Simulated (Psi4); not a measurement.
## Energy and gradient calculation, with input and output: C₂H₆ (charge +1)

- system: C₂H₆, charge +1, multiplicity 2
- method: PBE/def2-SVPD, UKS (Psi4 1.11)

The geometry is that of the parent species in another charge or spin state. The geometry comes from this level: PBE0-D4/def2-TZVP.

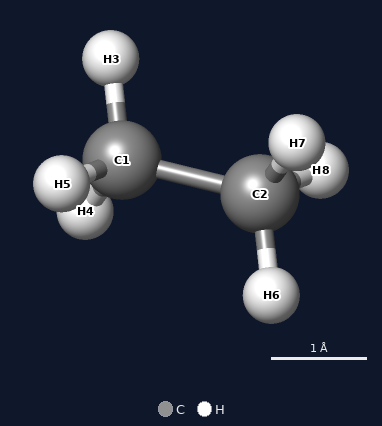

The structure (ball-and-stick view, seen at a tilt; atoms are numbered from 1 in the order of the input). Bond lengths as drawn: C–C 1.52 Å and C–H 1.09 Å.

## Input (job.py)
```python
import psi4

psi4.set_memory('1600 MB')
psi4.set_num_threads(1)
psi4.set_output_file('run.log', False)

with open('c2h6.xyz') as f:
    atoms = ''.join(f.readlines()[2:])
m = psi4.geometry('1 2\n' + atoms + 'symmetry c1')

psi4.set_options({
    'basis': 'def2-SVPD',
    'reference': 'uks',
    'puream': True,
    'e_convergence': 1e-09,
    'd_convergence': 1e-06,
    'scf_type': 'pk',
    'dft_radial_points': 99,
    'dft_spherical_points': 590,
    'maxiter': 100,
    'soscf': True,
    'soscf_start_convergence': 0.001,
})

e_tot = psi4.gradient('pbe')
print('gradient / Eh bohr^-1')
print(e_tot.np.round(6))
for k, v in sorted(psi4.core.scalar_variables().items()):
    print(f'{k:45s} {v:18.10f}')
```

## File c2h6.xyz
```
8
C2H6
C     -0.326800     0.132200    -0.672500
C      0.326800    -0.132200     0.672500
H      0.070500    -0.529600    -1.445900
H     -1.407100    -0.025700    -0.629000
H     -0.158600     1.160200    -1.002400
H     -0.070400     0.529600     1.445900
H      1.407100     0.025600     0.628900
H      0.158500    -1.160100     1.002500
```

Launch command:
```bash
python job.py
```

## Output
```
[ 0.08931333  0.0006967   0.04350114]
 [ 0.00752656  0.02262696  0.01376665]
 [ 0.04008516  0.00468177  0.00297019]
 [ 0.01378989 -0.023767    0.00159181]
 [-0.00750459 -0.02265655 -0.01379014]
 [-0.04009375 -0.00467552 -0.0029616 ]
 [-0.01378016  0.02381973 -0.00160244]]

    h
    h
    h

    -----------------------------------------------------------------------

    Memory:     1.5 GiB
    Threads:    1
                ecpint, einsums, f̶o̶r̶t̶e̶, gauxc, gcp, g̶d̶m̶a̶, geometric, g̶p̶u̶_̶d̶f̶c̶c̶,
                i̶n̶t̶e̶g̶r̶a̶t̶o̶r̶x̶x̶, i̶p̶i̶, libefp, m̶d̶i̶, m̶p̶2̶d̶, m̶r̶c̶c̶, ooo,
                o̶p̶e̶n̶f̶e̶r̶m̶i̶o̶n̶p̶s̶i̶4̶, pcmsolver, p̶s̶i̶4̶f̶o̶c̶k̶c̶i̶, p̶s̶i̶x̶a̶s̶,
                p̶y̶e̶i̶n̶s̶u̶m̶s̶, r̶e̶s̶p̶, s̶i̶m̶i̶n̶t̶, s̶n̶s̶m̶p̶2̶,
                v̶2̶r̶d̶m̶_̶c̶a̶s̶s̶c̶f̶

gradient() will perform analytic gradient computation.

   => Loading Basis Set <=

    Name: DEF2-SVPD
    Role: ORBITAL
    Keyword: BASIS

         ---------------------------------------------------------
                                   SCF
                              UKS Reference
                        1 Threads,   1525 MiB Core
         ---------------------------------------------------------

  ==> Geometry <==

    Molecular point group: c1
    Full point group: C1

    Geometry (in Angstrom), charge = 1, multiplicity = 2:

       Center              X                  Y                   Z               Mass
    ------------   -----------------  -----------------  -----------------  -----------------
         C           -0.326800000000     0.132200000000    -0.672500000000    12.000000000000
         C            0.326800000000    -0.132200000000     0.672500000000    12.000000000000
         H            0.070500000000    -0.529600000000    -1.445900000000     1.007825032230
         H           -1.407100000000    -0.025700000000    -0.629000000000     1.007825032230
         H           -0.158600000000     1.160200000000    -1.002400000000     1.007825032230
         H           -0.070400000000     0.529600000000     1.445900000000     1.007825032230
         H            1.407100000000     0.025600000000     0.628900000000     1.007825032230
         H            0.158500000000    -1.160100000000     1.002500000000     1.007825032230

  Running in c1 symmetry.

  Rotational constants: A =      2.69399  B =      0.67226  C =      0.67226 [cm^-1]
  Rotational constants: A =  80763.73058  B =  20153.97802  C =  20153.79285 [MHz]
  Nuclear repulsion =   42.328529513041303

  Charge       = 1
  Multiplicity = 2
  Electrons    = 17
  Nalpha       = 9
  Nbeta        = 8

  ==> Algorithm <==

  SCF Algorithm Type is PK.
  DIIS enabled.
  MOM disabled.
  Fractional occupation disabled.
  Guess Type is SAD.
  Energy threshold   = 1.00e-09
  Density threshold  = 1.00e-06
  Integral threshold = 1.00e-12

  ==> Primary Basis <==

  Basis Set: DEF2-SVPD
    Blend: DEF2-SVPD
    Number of shells: 40
    Number of basis functions: 88
    Number of Cartesian functions: 92
    Spherical Harmonics?: true
    Max angular momentum: 2

  ==> DFT Potential <==

   => LibXC <=

    Version 7.1.2

   => Composite Functional: PBE <=

    PBE GGA Exchange-Correlation Functional

    Deriv               =              1
    GGA                 =           TRUE
    Meta                =          FALSE

    Exchange Hybrid     =          FALSE
    MP2 Hybrid          =          FALSE

   => Exchange Functionals <=

    1.0000     XC_GGA_X_PBE

   => Correlation Functionals <=

    1.0000     XC_GGA_C_PBE

   => LibXC Density Thresholds  <==

    XC_GGA_C_PBE:  1.00E-12
    XC_GGA_X_PBE:  1.00E-15

   => Molecular Quadrature <=

    Radial Scheme          =       TREUTLER
    Pruning Scheme         =           NONE
    Nuclear Scheme         =       TREUTLER

    Blocking Scheme        =         OCTREE
    BS radius alpha        =              1
    Pruning alpha          =              1
    Radial Points          =             99
    Spherical Points       =            590
    Total Points           =         445522
    Total Blocks           =           3221
    Max Points             =            256
    Max Functions          =             88
    Weights Tolerance      =       1.00E-15

  ==> Integral Setup <==

  Using in-core PK algorithm.
   Calculation information:
      Number of atoms:                   8
      Number of AO shells:              40
      Number of primitives:             64
      Number of atomic orbitals:        92
      Number of basis functions:        88

      Integral cutoff                 1.00e-12
      Number of threads:                 1

  Performing in-core PK
  Using 15338972 doubles for integral storage.
  We computed 336606 shell quartets total.
  Whereas there are 336610 unique shell quartets.

  ==> DiskJK: Disk-Based J/K Matrices <==

    J tasked:                  Yes
    K tasked:                   No
    wK tasked:                  No
    Memory [MiB]:              457
    Schwarz Cutoff:          1E-12

  Cached 50.0% of DFT collocation blocks in 0.551 [GiB].

  Minimum eigenvalue in the overlap matrix is 3.7309588073E-04.
  Reciprocal condition number of the overlap matrix is 3.9260721779E-05.
    Using symmetric orthogonalization.

  ==> Pre-Iterations <==

  SCF Guess: Superposition of Atomic Densities via on-the-fly atomic UHF (no occupation information).

   -------------------------
    Irrep   Nso     Nmo
   -------------------------
     A         88      88
   -------------------------
    Total      88      88
   -------------------------

  ==> Iterations <==

                        Total Energy        Delta E     RMS |[F,P]|

   @UKS iter SAD:   -79.16934569902625   -7.91693e+01   0.00000e+00
   @UKS iter   1:   -79.00934724194846    1.59998e-01   7.00452e-03 DIIS/ADIIS
   @UKS iter   2:   -78.68959388245936    3.19753e-01   1.04475e-02 DIIS/ADIIS
   @UKS iter   3:   -79.19970650663542   -5.10113e-01   1.44439e-03 DIIS/ADIIS
   @UKS iter   4:   -79.19679903758137    2.90747e-03   1.47052e-03 DIIS/ADIIS
   @UKS iter   5:   -79.20603474153569   -9.23570e-03   8.24988e-04 DIIS/ADIIS
   @UKS iter   6:   -79.20507170351509    9.63038e-04   9.24033e-04 SOKS, nmicro=5
   @UKS iter   7:   -79.20951636385401   -4.44466e-03   9.50769e-05 SOKS, nmicro=5
   @UKS iter   8:   -79.20950892561166    7.43824e-06   9.33217e-05 SOKS, nmicro=5
   @UKS iter   9:   -79.20946163718662    4.72884e-05   1.53299e-04 SOKS, nmicro=5
   @UKS iter  10:   -79.20931185863662    1.49779e-04   1.99433e-04 SOKS, nmicro=5
   @UKS iter  11:   -79.17561978434185    3.36921e-02   2.37254e-03 SOKS, nmicro=5
   @UKS iter  12:   -71.08288998508205    8.09273e+00   2.27497e-02 DIIS/ADIIS
   @UKS iter  13:   -79.20531700470379   -8.12243e+00   8.99988e-04 DIIS/ADIIS
   @UKS iter  14:   -79.20597099433618   -6.53990e-04   8.21607e-04 SOKS, nmicro=5
   @UKS iter  15:   -79.20955099802977   -3.58000e-03   1.34569e-04 SOKS, nmicro=5
   @UKS iter  16:   -79.20948859574170    6.24023e-05   1.30097e-04 SOKS, nmicro=5
   @UKS iter  17:   -79.20957452732658   -8.59316e-05   4.00726e-05 SOKS, nmicro=5
   @UKS iter  18:   -79.20957420027469    3.27052e-07   6.31976e-05 SOKS, nmicro=5
   @UKS iter  19:   -79.20956941100314    4.78927e-06   5.11275e-05 SOKS, nmicro=5
   @UKS iter  20:   -79.20957082999055   -1.41899e-06   5.27991e-05 SOKS, nmicro=5
   @UKS iter  21:   -79.20958307290172   -1.22429e-05   1.61754e-05 SOKS, nmicro=5
   @UKS iter  22:   -79.20958470634119   -1.63344e-06   1.00621e-05 SOKS, nmicro=5
   @UKS iter  23:   -79.20958426884452    4.37497e-07   5.78886e-06 SOKS, nmicro=5
   @UKS iter  24:   -79.20958463990328   -3.71059e-07   9.47267e-06 SOKS, nmicro=5
   @UKS iter  25:   -79.20958438379438    2.56109e-07   3.75246e-06 SOKS, nmicro=5
   @UKS iter  26:   -79.20958446905132   -8.52569e-08   1.60498e-06 SOKS, nmicro=5
   @UKS iter  27:   -79.20958445331095    1.57404e-08   7.50303e-07 SOKS, nmicro=5
   @UKS iter  28:   -79.20958445703732   -3.72637e-09   3.78985e-07 SOKS, nmicro=5
   @UKS iter  29:   -79.20958445616712    8.70202e-10   1.75678e-07 SOKS, nmicro=conv
  Energy and wave function converged.

  ==> Post-Iterations <==

   Electrons on quadrature grid:
      Nalpha   =    9.0000000878 ; deviation = 8.783e-08
      Nbeta    =    8.0000000841 ; deviation = 8.414e-08
      Ntotal   =   17.0000001720 ; deviation = 1.720e-07

   @Spin Contamination Metric:   1.772287040E-03
   @S^2 Expected:                7.500000000E-01
   @S^2 Observed:                7.517722870E-01
   @S   Expected:                5.000000000E-01
   @S   Observed:                5.000000000E-01

    Orbital Energies [Eh]
    ---------------------

    Alpha Occupied:

       1A    -10.191182     2A    -10.191169     3A     -0.980978
       4A     -0.852700     5A     -0.704644     6A     -0.669004
       7A     -0.625703     8A     -0.618688     9A     -0.577234

    Alpha Virtual:

      10A     -0.196074    11A     -0.154669    12A     -0.146935
      13A     -0.128862    14A     -0.126588    15A     -0.122272
      16A     -0.081519    17A     -0.068685    18A     -0.063097
      19A     -0.054438    20A     -0.049287    21A     -0.042698
      22A      0.024580    23A      0.026752    24A      0.052732
      25A      0.076054    26A      0.109250    27A      0.118815
      28A      0.126242    29A      0.131283    30A      0.139764
      31A      0.147783    32A      0.153108    33A      0.164548
      34A      0.185495    35A      0.192316    36A      0.211884
      37A      0.250982    38A      0.256843    39A      0.258929
      40A      0.268328    41A      0.268898    42A      0.269573
      43A      0.277880    44A      0.300836    45A      0.301010
      46A      0.333930    47A      0.521357    48A      0.545739
      49A      0.573328    50A      0.606711    51A      0.630617
      52A      0.692654    53A      0.702086    54A      0.711929
      55A      0.760249    56A      0.776297    57A      0.790177
      58A      0.883032    59A      0.894495    60A      0.975261
      61A      1.254907    62A      1.255767    63A      1.260636
      64A      1.277925    65A      1.334175    66A      1.342168
      67A      1.488732    68A      1.509650    69A      1.509709
      70A      1.586075    71A      1.612499    72A      1.645981
      73A      1.669865    74A      1.835930    75A      1.863543
      76A      1.873582    77A      1.958136    78A      2.145986
      79A      2.162461    80A      2.165768    81A      2.256663
      82A      2.270912    83A      2.390279    84A      2.592031
      85A      2.679780    86A      2.702807    87A      2.757043
      88A      2.780083

    Beta Occupied:

       1A    -10.187765     2A    -10.187753     3A     -0.965423
       4A     -0.830556     5A     -0.668969     6A     -0.662899
       7A     -0.616137     8A     -0.577265

    Beta Virtual:

       9A     -0.570211    10A     -0.188707    11A     -0.146156
      12A     -0.128066    13A     -0.125030    14A     -0.114889
      15A     -0.113519    16A     -0.072909    17A     -0.064331
      18A     -0.051773    19A     -0.046894    20A     -0.039161
      21A     -0.038460    22A      0.031184    23A      0.032330
      24A      0.060834    25A      0.084967    26A      0.114756
      27A      0.131727    28A      0.132179    29A      0.143724
      30A      0.145929    31A      0.150950    32A      0.156546
      33A      0.169203    34A      0.193629    35A      0.196317
      36A      0.218276    37A      0.260089    38A      0.260810
      39A      0.262540    40A      0.272108    41A      0.275047
      42A      0.277523    43A      0.281360    44A      0.307287
      45A      0.309425    46A      0.338756    47A      0.527633
      48A      0.559692    49A      0.593017    50A      0.630557
      51A      0.633924    52A      0.710446    53A      0.711628
      54A      0.716800    55A      0.776864    56A      0.782928
      57A      0.797433    58A      0.903660    59A      0.905830
      60A      0.987513    61A      1.270595    62A      1.273571
      63A      1.286791    64A      1.290755    65A      1.357826
      66A      1.366515    67A      1.515935    68A      1.522051
      69A      1.525041    70A      1.615389    71A      1.622835
      72A      1.676173    73A      1.682918    74A      1.854691
      75A      1.887905    76A      1.891205    77A      1.976123
      78A      2.172961    79A      2.179020    80A      2.181712
      81A      2.281975    82A      2.284091    83A      2.413570
      84A      2.608726    85A      2.708132    86A      2.711679
      87A      2.785673    88A      2.792422

    Final Occupation by Irrep:
              A
    DOCC [     8 ]
    SOCC [     1 ]
    NA   [     9 ]
    NB   [     8 ]

  @UKS Final Energy:   -79.20958445616712

   => Energetics <=

    Nuclear Repulsion Energy =             42.3285295130413033
    One-Electron Energy =                -183.9697920375908211
    Two-Electron Energy =                  75.0207268353970136
    DFT Exchange-Correlation Energy =     -12.5890487670146225
    Empirical Dispersion Energy =           0.0000000000000000
    VV10 Nonlocal Energy =                  0.0000000000000000
    Total Energy =                        -79.2095844561671214

  UHF NO Occupations:
  HONO-2 :    7  A 1.9997744
  HONO-1 :    8  A 1.9997176
  HONO-0 :    9  A 1.0000000
  LUNO+0 :   10  A 0.0002824
  LUNO+1 :   11  A 0.0002256
  LUNO+2 :   12  A 0.0002066
  LUNO+3 :   13  A 0.0001120

Computation Completed

Properties will be evaluated at   0.000000,   0.000000,   0.000000 [a0]

Properties computed using the SCF density matrix

 Multipole Moments:

 ------------------------------------------------------------------------------------
     Multipole            Electronic (a.u.)      Nuclear  (a.u.)        Total (a.u.)
 ------------------------------------------------------------------------------------

 L = 1.  Multiply by 2.5417464519 to convert [e a0] to [Debye]
 Dipole X            :         -0.0002303            0.0000000           -0.0002303
 Dipole Y            :         -0.0000347           -0.0000000           -0.0000347
 Dipole Z            :         -0.0004095            0.0000000           -0.0004095
 Magnitude           :                                                    0.0004711

 ------------------------------------------------------------------------------------

	total time  =        353 seconds =       5.88 minutes

         ------------------------------------------------------------
                                   SCF GRAD
         ------------------------------------------------------------

  ==> Geometry <==

    Molecular point group: c1
    Full point group: C1

    Geometry (in Angstrom), charge = 1, multiplicity = 2:

       Center              X                  Y                   Z               Mass
    ------------   -----------------  -----------------  -----------------  -----------------
         C           -0.326800000000     0.132200000000    -0.672500000000    12.000000000000
         C            0.326800000000    -0.132200000000     0.672500000000    12.000000000000
         H            0.070500000000    -0.529600000000    -1.445900000000     1.007825032230
         H           -1.407100000000    -0.025700000000    -0.629000000000     1.007825032230
         H           -0.158600000000     1.160200000000    -1.002400000000     1.007825032230
         H           -0.070400000000     0.529600000000     1.445900000000     1.007825032230
         H            1.407100000000     0.025600000000     0.628900000000     1.007825032230
         H            0.158500000000    -1.160100000000     1.002500000000     1.007825032230

  Nuclear repulsion =   42.328529513041303

  ==> Basis Set <==

  Basis Set: DEF2-SVPD
    Blend: DEF2-SVPD
    Number of shells: 40
    Number of basis functions: 88
    Number of Cartesian functions: 92
    Spherical Harmonics?: true
    Max angular momentum: 2

  ==> DirectJKGrad: Integral-Direct SCF Gradients <==

    Gradient:                    1
    J tasked:                  Yes
    K tasked:                   No
    wK tasked:                  No
    Integrals threads:           1
    Schwarz Cutoff:          1E-12

  ==> DFT Potential <==

   => LibXC <=

    Version 7.1.2

   => Composite Functional: PBE <=

    PBE GGA Exchange-Correlation Functional

    Deriv               =              1
    GGA                 =           TRUE
    Meta                =          FALSE

    Exchange Hybrid     =          FALSE
    MP2 Hybrid          =          FALSE

   => Exchange Functionals <=

    1.0000     XC_GGA_X_PBE

   => Correlation Functionals <=

    1.0000     XC_GGA_C_PBE

   => LibXC Density Thresholds  <==

    XC_GGA_C_PBE:  1.00E-12
    XC_GGA_X_PBE:  1.00E-15

   => Molecular Quadrature <=

    Radial Scheme          =       TREUTLER
    Pruning Scheme         =           NONE
    Nuclear Scheme         =       TREUTLER

    Blocking Scheme        =         OCTREE
    BS radius alpha        =              1
    Pruning alpha          =              1
    Radial Points          =             99
    Spherical Points       =            590
    Total Points           =         445522
    Total Blocks           =           3221
    Max Points             =            256
    Max Functions          =             88
    Weights Tolerance      =       1.00E-15

  -Total Gradient:
     Atom            X                  Y                   Z
    ------   -----------------  -----------------  -----------------
       1       -0.089336436008    -0.000726086701    -0.043475613299
       2        0.089313334981     0.000696698803     0.043501139115
       3        0.007526559169     0.022626963992     0.013766651327
       4        0.040085158934     0.004681769021     0.002970188803
       5        0.013789887491    -0.023767003551     0.001591808609
       6       -0.007504587706    -0.022656554708    -0.013790135902
       7       -0.040093753641    -0.004675518384    -0.002961600111
       8       -0.013780162839     0.023819731448    -0.001602438518

	total time  =          4 seconds =       0.07 minutes
```

## Standard output
```
gradient / Eh bohr^-1
[[-0.089336 -0.000726 -0.043476]
 [ 0.089313  0.000697  0.043501]
 [ 0.007527  0.022627  0.013767]
 [ 0.040085  0.004682  0.00297 ]
 [ 0.01379  -0.023767  0.001592]
 [-0.007505 -0.022657 -0.01379 ]
 [-0.040094 -0.004676 -0.002962]
 [-0.01378   0.02382  -0.001602]]
CURRENT ENERGY                                    -79.2095844562
CURRENT REFERENCE ENERGY                          -79.2095844562
DD SOLVATION ENERGY                                 0.0000000000
DFT FUNCTIONAL TOTAL ENERGY                       -79.2095844562
DFT TOTAL ENERGY                                  -79.2095844562
DFT VV10 ENERGY                                     0.0000000000
DFT XC ENERGY                                     -12.5890487670
GRID ELECTRONS ALPHA                                9.0000000878
GRID ELECTRONS BETA                                 8.0000000841
GRID ELECTRONS TOTAL                               17.0000001720
NUCLEAR REPULSION ENERGY                           42.3285295130
ONE-ELECTRON ENERGY                              -183.9697920376
PCM POLARIZATION ENERGY                             0.0000000000
PE ENERGY                                           0.0000000000
SCF ITERATION ENERGY                              -79.2095844562
SCF ITERATIONS                                     29.0000000000
SCF TOTAL ENERGY                                  -79.2095844562
TWO-ELECTRON ENERGY                                75.0207268354
XC GRID RADIAL POINTS                              99.0000000000
XC GRID SPHERICAL POINTS                          590.0000000000
XC GRID TOTAL POINTS                           445522.0000000000
```

## Results in brief

```csv
quantity,value
outcome,converged
total energy,−79.209584 hartree
basis functions,88
largest force,5.109 eV/Å
⟨S²⟩,0.752
hardware,"1 thread of Intel Xeon (Sapphire Rapids), 64 GiB of memory available, shared host"
wall time,6 min
peak memory,0.91 GiB
```
